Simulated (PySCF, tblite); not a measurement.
# C₉H₁₀: changes of charge, electronic excitations, part 2 of 4

tblite 0.8.0 and PySCF 2.14.0. Atoms count from 0. Earlier steps stand in the parts before.

## 8. Optimising the geometry with GFN2-xTB

This step treats C9H10+ (doublet), labelled `[CH2][CH+]Cc1ccccc1` (the label fixes atoms and charge, not where charge and spin sit).

The job: settings as JSON, then the geometry in Å.

```
{"job": {"kind": "relax", "xc": "GFN2-xTB", "basis": "xTB"}, "charge": 1, "multiplicity": 2}
C     -2.982100    -0.149100    -1.384300
C     -2.121900     0.572900    -0.701200
C     -1.420900     0.093700     0.580500
C      0.063800     0.031700     0.434200
C      0.899600     0.579600     1.432800
C      2.278400     0.480700     1.308000
C      2.862700    -0.180400     0.226200
C      2.049800    -0.741900    -0.731200
C      0.663000    -0.654100    -0.629500
H     -3.316600    -1.147300    -1.055500
H     -3.458900     0.247200    -2.299100
H     -1.827800     1.553900    -1.034200
H     -1.697300     0.792200     1.419700
H     -1.833000    -0.888100     0.855100
H      0.452500     1.128200     2.271800
H      2.919300     0.934200     2.104200
H      3.950000    -0.259100     0.155300
H      2.474900    -1.286500    -1.592000
H      0.009000    -1.077900    -1.389300
```

Log:

```text
step      E/eV     max force
  0    -648.40451    1.789
  1    -648.52402    1.169
  2    -648.55103    0.344
  3    -648.56558    0.314
  4    -648.57901    0.280
  5    -648.58678    0.250
  6    -648.59427    0.229
  7    -648.60128    0.190
  8    -648.60748    0.176
  9    -648.61206    0.153
 10    -648.61553    0.146
 11    -648.61824    0.148
 12    -648.62027    0.120
 13    -648.62167    0.079
 14    -648.62253    0.065
 15    -648.62302    0.042
 16    -648.62330    0.035
 17    -648.62349    0.034
 18    -648.62369    0.033
 19    -648.62390    0.032
 20    -648.62411    0.032
 21    -648.62433    0.037
 22    -648.62456    0.034
 23    -648.62479    0.033
 24    -648.62496    0.028
 25    -648.62508    0.030
 26    -648.62518    0.026
 27    -648.62529    0.025
 28    -648.62542    0.027
 29    -648.62556    0.028
 30    -648.62570    0.027
 31    -648.62587    0.033
 32    -648.62605    0.032
 33    -648.62623    0.034
 34    -648.62640    0.043
 35    -648.62657    0.042
 36    -648.62675    0.040
 37    -648.62693    0.048
 38    -648.62712    0.050
 39    -648.62733    0.048
 40    -648.62761    0.048
 41    -648.62795    0.051
 42    -648.62829    0.038
 43    -648.62856    0.031
 44    -648.62877    0.035
 45    -648.62898    0.035
 46    -648.62920    0.032
 47    -648.62944    0.033
 48    -648.62968    0.035
 49    -648.62996    0.050
 50    -648.63022    0.048
 51    -648.63045    0.036
 52    -648.63066    0.041
 53    -648.63095    0.048
 54    -648.63139    0.067
 55    -648.63190    0.066
 56    -648.63230    0.044
 57    -648.63260    0.050
 58    -648.63290    0.038
 59    -648.63327    0.040
 60    -648.63354    0.032
 61    -648.63376    0.033
 62    -648.63396    0.035
 63    -648.63424    0.038
 64    -648.63456    0.044
 65    -648.63486    0.039
 66    -648.63507    0.048
 67    -648.63531    0.055
 68    -648.63564    0.055
 69    -648.63628    0.055
 70    -648.63681    0.058
 71    -648.63781    0.086
 72    -648.63892    0.094
 73    -648.63691    0.290
 74    -648.64063    0.072
 75    -648.64122    0.051
 76    -648.64210    0.123
 77    -648.64261    0.083
 78    -648.64335    0.073
 79    -648.64470    0.095
 80    -648.64584    0.084
 81    -648.64666    0.083
 82    -648.64808    0.110
 83    -648.64979    0.079
 84    -648.65127    0.152
 85    -648.65373    0.121
 86    -648.65663    0.143
 87    -648.65783    0.174
 88    -648.65942    0.097
 89    -648.66065    0.126
 90    -648.66188    0.106
 91    -648.66245    0.056
 92    -648.66289    0.047
 93    -648.66317    0.044
 94    -648.66332    0.034
 95    -648.66348    0.037
 96    -648.66366    0.025
 97    -648.66391    0.032
 98    -648.66415    0.039
 99    -648.66434    0.048
100    -648.66449    0.046
101    -648.66467    0.046
102    -648.66490    0.037
103    -648.66514    0.051
104    -648.66535    0.050
105    -648.66551    0.038
106    -648.66566    0.023
107    -648.66578    0.024
108    -648.66590    0.036
109    -648.66600    0.039
110    -648.66612    0.033
111    -648.66626    0.031
112    -648.66645    0.039
113    -648.66664    0.025
114    -648.66683    0.030
115    -648.66694    0.032
116    -648.66702    0.027
117    -648.66710    0.017
118    -648.66716    0.015
119    -648.66722    0.017
120    -648.66727    0.015
121    -648.66732    0.015
122    -648.66736    0.013
123    -648.66739    0.014
124    -648.66743    0.014
125    -648.66748    0.013
126    -648.66752    0.012
127    -648.66755    0.007
```

Hardware: 1 thread of Arm Neoverse V1, shared host.

Step by step: (not every step is listed)

```
step  energy from step 0 (eV)  largest force (eV/Å)
   0                   0.0000                1.7886
   1                  -0.1195                1.1686
   2                  -0.1465                0.3440
   3                  -0.1611                0.3136
   4                  -0.1745                0.2801
   5                  -0.1823                0.2503
   6                  -0.1898                0.2294
   7                  -0.1968                0.1898
   8                  -0.2030                0.1758
  19                  -0.2194                0.0320
  30                  -0.2212                0.0266
  41                  -0.2234                0.0507
  52                  -0.2262                0.0408
  63                  -0.2297                0.0378
  74                  -0.2361                0.0718
  85                  -0.2492                0.1213
  96                  -0.2592                0.0251
 107                  -0.2613                0.0242
 118                  -0.2627                0.0149
 122                  -0.2629                0.0128
 123                  -0.2629                0.0137
 124                  -0.2629                0.0139
 125                  -0.2630                0.0135
 126                  -0.2630                0.0117
 127                  -0.2630                0.0075
```

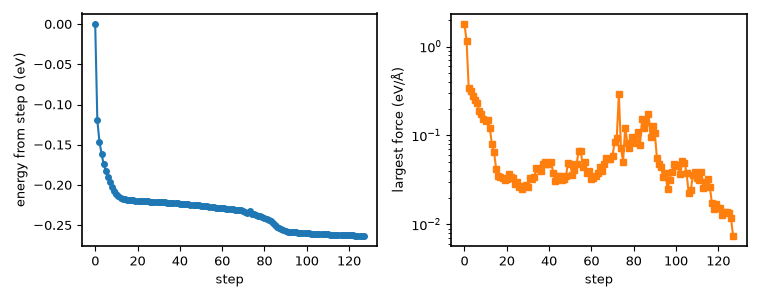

Energy and force, step by step.

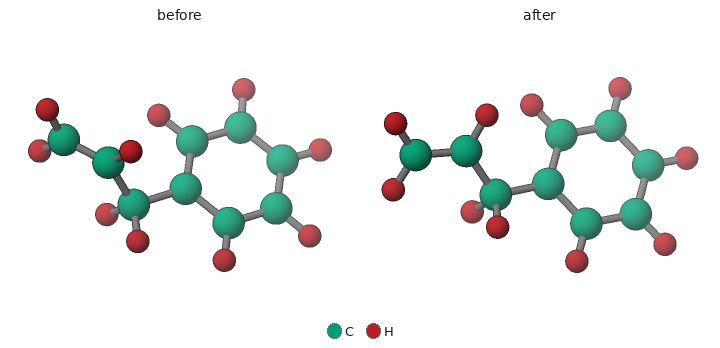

Before and after, at one scale.

Distances of close pairs at the start and the end, largest changes first:

```
  bond  before (Å)  after (Å)  change (Å)
 C1–C2       1.537      1.482      -0.055
C5–H15       1.118      1.079      -0.039
C0–H10       1.105      1.077      -0.028
 C0–C1       1.314      1.342      +0.027
C2–H12       1.126      1.101      -0.025
 C6–C7       1.376      1.401      +0.025
C7–H17       1.104      1.079      -0.025
 C0–H9       1.103      1.079      -0.024
```

The final coordinates are the input of the step that follows.

## 9. Harmonic vibrations with GFN2-xTB

The job: settings as JSON, then the geometry in Å.

```
{"job": {"kind": "ir", "xc": "GFN2-xTB", "basis": "xTB"}, "charge": 1, "multiplicity": 2}
C     -3.371053     0.071300    -1.076495
C     -2.041813     0.204478    -0.952258
C     -1.339741     0.033822     0.342164
C      0.136779    -0.017671     0.329258
C      0.857172     0.441250     1.456462
C      2.231554     0.424275     1.461584
C      2.928045    -0.076853     0.357266
C      2.228088    -0.559741    -0.755989
C      0.853915    -0.534116    -0.770089
H     -3.997974    -0.226549    -0.250757
H     -3.869530     0.268657    -2.010386
H     -1.449057     0.487300    -1.811060
H     -1.685441     0.803288     1.049511
H     -1.706066    -0.896136     0.813456
H      0.319234     0.832329     2.307276
H      2.775125     0.800337     2.314343
H      4.006887    -0.112068     0.371349
H      2.771939    -0.970171    -1.592452
H      0.316221    -0.943767    -1.611510
```

Log:

```text
mode    cm-1     km/mol
  1      -7.2      1.06
  2      62.8      1.29
  3     128.4      5.64
  4     206.9      3.19
  5     313.8      7.29
  6     338.0      2.35
  7     345.5      1.64
  8     377.8      4.58
  9     453.1     31.84
 10     526.0      6.17
 11     558.0      1.32
 12     599.5      7.84
 13     655.1     17.88
 14     742.8     33.83
 15     786.2     11.82
 16     811.9     11.17
 17     866.3     10.55
 18     908.0     16.62
 19     921.0      0.49
 20     925.6      2.38
 21     939.1      8.01
 22     948.4     26.89
 23     974.1      7.43
 24    1021.8      5.75
 25    1051.8     48.68
 26    1106.9      2.31
 27    1133.4     20.07
 28    1155.1     31.50
 29    1169.9     67.71
 30    1194.8      7.02
 31    1257.4      9.99
 32    1259.3      7.38
 33    1289.4    147.15
 34    1304.6     10.62
 35    1338.7     21.01
 36    1375.4     38.91
 37    1382.6     40.00
 38    1419.6      9.93
 39    1448.9      3.68
 40    1561.2    391.82
 41    1602.5     45.20
 42    2812.7     20.20
 43    2888.2     20.70
 44    3077.3      5.72
 45    3091.4      0.90
 46    3096.4      0.32
 47    3099.5      8.84
 48    3100.5     11.81
 49    3109.2      0.12
 50    3112.3      3.11
 51    3139.5      7.50
ZPE 400.723  H(298)-E 427.042  G(298)-E 309.571 kJ/mol  S 394.00 J/(mol K)
```

Hardware: 1 thread of Arm Neoverse V1, shared host.

Which atoms move in the most intense modes:

```
cm⁻¹  km/mol                                  atoms
 743    33.8  H15 22 %, H14 15 %, H16 12 %, C4 12 %
1052    48.7    C6 23 %, C7 15 %, H15 13 %, C5 13 %
1170    67.7  H14 29 %, H12 19 %, H15 14 %, C3 10 %
1289   147.2                     H12 49 %, H13 41 %
1375    38.9    C5 18 %, H10 18 %, H9 15 %, C7 13 %
1383    40.0                      H10 22 %, H9 19 %
1561   391.8     C1 18 %, C0 17 %, C7 15 %, C5 13 %
1602    45.2                       C1 29 %, C0 24 %
```

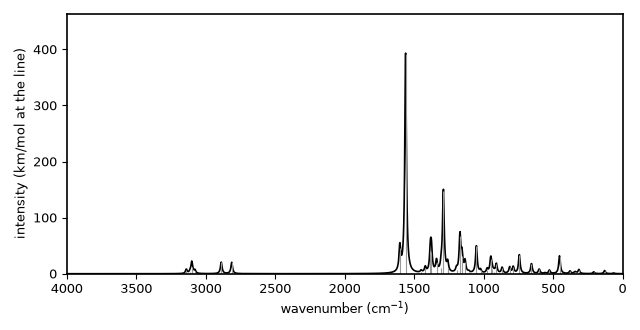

The infrared spectrum from these modes, unscaled. Lines are broadened to a width of 14 cm⁻¹ (Lorentzian).

## 10. Optimising the geometry at PBE0-D3(BJ)/def2-SVP

This step treats C₉H₁₀+ (doublet), labelled `[CH2][CH+]Cc1ccccc1` (the label fixes atoms and charge, not where charge and spin sit).

Settings changed since step 9:

```diff
@@ -1,2 +1,2 @@
-{"job": {"kind": "ir", "xc": "GFN2-xTB", "basis": "xTB"}, "charge": 1, "multiplicity": 2}
+{"job": {"xc": "PBE0", "basis": "def2-SVP", "d3": "d3bj", "grid": 1, "kind": "geom"}, "charge": 1, "multiplicity": 2}
 C     -3.371053     0.071300    -1.076495
```

Log:

```text
step   0  E = -347.98469039  max force = 0.010695
step   1  E = -347.98718628  max force = 0.002580
step   2  E = -347.98737675  max force = 0.001147
step   3  E = -347.98766915  max force = 0.003827
step   4  E = -347.98775592  max force = 0.001358
step   5  E = -347.98778012  max force = 0.000359
step   6  E = -347.98778356  max force = 0.000139
optimisation converged
```

Run time: 2.9 min. Hardware: 1 thread of Arm Neoverse V1, shared host; peak memory 1 GiB.

Relaxation path:

```
step  energy from step 0 (eV)  largest force component (eV/Å)
   0                   0.0000                          0.5500
   1                  -0.0679                          0.1327
   2                  -0.0731                          0.0590
   3                  -0.0811                          0.1968
   4                  -0.0834                          0.0698
   5                  -0.0841                          0.0185
   6                  -0.0842                          0.0071
```

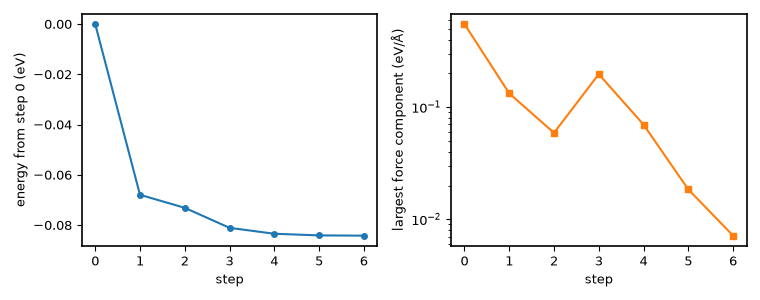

Energy and force, step by step.

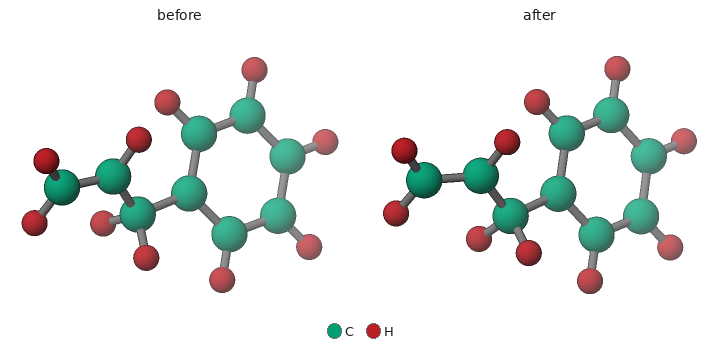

The geometry before (left) and after (right).

Distances of close pairs at the start and the end, largest changes first:

```
  bond  before (Å)  after (Å)  change (Å)
 C3–C4       1.414      1.434      +0.019
 C6–C7       1.401      1.419      +0.018
 C0–H9       1.079      1.095      +0.016
C2–H12       1.101      1.117      +0.016
C0–H10       1.077      1.093      +0.016
C1–H11       1.081      1.096      +0.015
C6–H16       1.080      1.093      +0.014
C4–H14       1.080      1.093      +0.013
```

The next job starts from the end point, and lists it.

```
                         at the end point                value
  point group (found at 0.08 Å tolerance)                   C1
rotational constants (GHz, main isotopes)  4.574, 0.926, 0.783
                                     ⟨S²⟩                0.763
```

## 11. Harmonic vibrations (C₉H₁₀+ (doublet), [CH2][CH+]Cc1ccccc1): PBE0-D3(BJ)/def2-SVP

The job: settings as JSON, then the geometry in Å.

```
{"job": {"xc": "PBE0", "basis": "def2-SVP", "d3": "d3bj", "grid": 2, "kind": "hessian"}, "charge": 1, "multiplicity": 2}
C     -3.319770    -0.167886    -1.133485
C     -2.060059     0.288752    -0.989934
C     -1.333830     0.296171     0.301162
C      0.130721     0.105616     0.306175
C      0.863463     0.461422     1.485959
C      2.226111     0.282521     1.546589
C      2.901239    -0.256368     0.433890
C      2.191892    -0.620341    -0.739722
C      0.829675    -0.439736    -0.804390
H     -3.875937    -0.600465    -0.295523
H     -3.832206    -0.114096    -2.097057
H     -1.552233     0.727066    -1.856685
H     -1.533271     1.265857     0.818097
H     -1.781057    -0.424402     1.022071
H      0.322752     0.881514     2.338195
H      2.783615     0.554174     2.444964
H      3.983089    -0.407971     0.476444
H      2.732880    -1.059211    -1.580808
H      0.275551    -0.741489    -1.695302
```

Log:

```text
coarse grid: 15976 points
cycle   1  E = -347.9078087022  dE =  1.443e+00  |g| = 2.027e-01  |ddm| = 3.531e+00
cycle   2  E = -347.8399558954  dE =  6.785e-02  |g| = 3.840e-01  |ddm| = 7.716e-01
cycle   3  E = -347.9268717544  dE = -8.692e-02  |g| = 1.055e-01  |ddm| = 5.847e-01
cycle   4  E = -347.9336064497  dE = -6.735e-03  |g| = 3.745e-02  |ddm| = 1.828e-01
cycle   5  E = -347.9342343095  dE = -6.279e-04  |g| = 2.269e-02  |ddm| = 6.452e-02
cycle   6  E = -347.9345548410  dE = -3.205e-04  |g| = 6.584e-03  |ddm| = 2.818e-02
cycle   7  E = -347.9345897050  dE = -3.486e-05  |g| = 3.800e-03  |ddm| = 1.114e-02
cycle   8  E = -347.9346075030  dE = -1.780e-05  |g| = 1.855e-03  |ddm| = 9.273e-03
cycle   9  E = -347.9346122267  dE = -4.724e-06  |g| = 8.891e-04  |ddm| = 5.117e-03
final grid: 154592 points
cycle  10  E = -347.9878145683  dE = -3.989e-05  |g| = 5.060e-03  |ddm| = 3.660e-02
cycle  11  E = -347.9878135486  dE =  1.020e-06  |g| = 5.279e-03  |ddm| = 1.219e-02
cycle  12  E = -347.9878281076  dE = -1.456e-05  |g| = 1.678e-03  |ddm| = 7.271e-03
cycle  13  E = -347.9878300288  dE = -1.921e-06  |g| = 2.482e-04  |ddm| = 2.508e-03
cycle  14  E = -347.9878301018  dE = -7.300e-08  |g| = 1.698e-04  |ddm| = 5.029e-04
cycle  15  E = -347.9878301454  dE = -4.366e-08  |g| = 9.556e-05  |ddm| = 3.513e-04
cycle  16  E = -347.9878301793  dE = -3.390e-08  |g| = 4.991e-05  |ddm| = 4.670e-04
cycle  17  E = -347.9878301844  dE = -5.091e-09  |g| = 3.618e-05  |ddm| = 2.085e-04
cycle  18  E = -347.9878301855  dE = -1.042e-09  |g| = 1.133e-05  |ddm| = 7.125e-05
cycle  19  E = -347.9878301856  dE = -9.061e-11  |g| = 6.535e-06  |ddm| = 1.904e-05
converged SCF energy = -347.9878301856

mode    cm-1
  1      26.1
  2      68.5
  3     156.5
  4     217.9
  5     344.0
  6     370.7
  7     375.8
  8     427.1
  9     495.1
 10     547.2
 11     579.2
 12     645.8
 13     711.2
 14     798.3
 15     825.0
 16     835.5
 17     955.8
 18     957.0
 19     977.8
 20    1001.8
 21    1006.2
 22    1020.9
 23    1022.9
 24    1037.2
 25    1103.2
 26    1112.4
 27    1138.8
 28    1161.6
 29    1185.7
 30    1206.5
 31    1267.6
 32    1307.0
 33    1325.0
 34    1349.8
 35    1416.3
 36    1447.0
 37    1449.2
 38    1494.4
 39    1543.7
 40    1615.9
 41    1705.2
 42    2942.7
 43    2991.1
 44    3171.5
 45    3189.4
 46    3220.7
 47    3228.3
 48    3234.2
 49    3244.0
 50    3247.7
 51    3285.6
ZPE 418.622  H(298)-E 443.573  G(298)-E 329.875 kJ/mol  S 381.35 J/(mol K)
```

Run time: 41 min. Hardware: 1 thread of Arm Neoverse V1, shared host; peak memory 2.8 GiB.

Zero-point energy 418.62 kJ/mol (xTB gave 400.72).

## 12. Single point (C9H10): wB97X-D3(BJ)/ma-def2-SVP

Geometry: PBE0-D3(BJ)/def2-SVP, that of another charge or spin state.

Settings changed since step 11:

```diff
@@ -1,2 +1,2 @@
-{"job": {"xc": "PBE0", "basis": "def2-SVP", "d3": "d3bj", "grid": 2, "kind": "hessian"}, "charge": 1, "multiplicity": 2}
+{"job": {"kind": "sp", "xc": "wB97X", "basis": "ma-def2-SVP", "d3": "d3bj", "grid": 2}, "charge": 0, "multiplicity": 1}
 C     -3.319770    -0.167886    -1.133485
```

Log:

```text
coarse grid: 15976 points
cycle   1  E = -348.8173127056  dE =  1.683e+00  |g| = 2.693e-01  |ddm| = 9.284e+00
cycle   2  E = -348.8423236901  dE = -2.501e-02  |g| = 1.194e-01  |ddm| = 1.586e+00
cycle   3  E = -348.8451705133  dE = -2.847e-03  |g| = 6.620e-02  |ddm| = 4.397e-01
cycle   4  E = -348.8463165912  dE = -1.146e-03  |g| = 1.646e-02  |ddm| = 1.979e-01
cycle   5  E = -348.8463911901  dE = -7.460e-05  |g| = 2.430e-03  |ddm| = 5.178e-02
cycle   6  E = -348.8463937706  dE = -2.580e-06  |g| = 9.868e-04  |ddm| = 1.268e-02
final grid: 154592 points
cycle   7  E = -348.8870604471  dE = -1.916e-05  |g| = 2.124e-03  |ddm| = 1.269e-01
cycle   8  E = -348.8870612556  dE = -8.085e-07  |g| = 1.394e-03  |ddm| = 1.651e-02
cycle   9  E = -348.8870617557  dE = -5.000e-07  |g| = 2.438e-04  |ddm| = 3.327e-03
cycle  10  E = -348.8870617690  dE = -1.331e-08  |g| = 1.456e-04  |ddm| = 1.383e-03
cycle  11  E = -348.8870617749  dE = -5.900e-09  |g| = 1.695e-05  |ddm| = 4.316e-04
converged SCF energy = -348.8870617749
```

Wall time 15 s (1 thread of Arm Neoverse V1, shared host); peak memory 1.1 GiB.

(Part 2 of 4 ends here.)
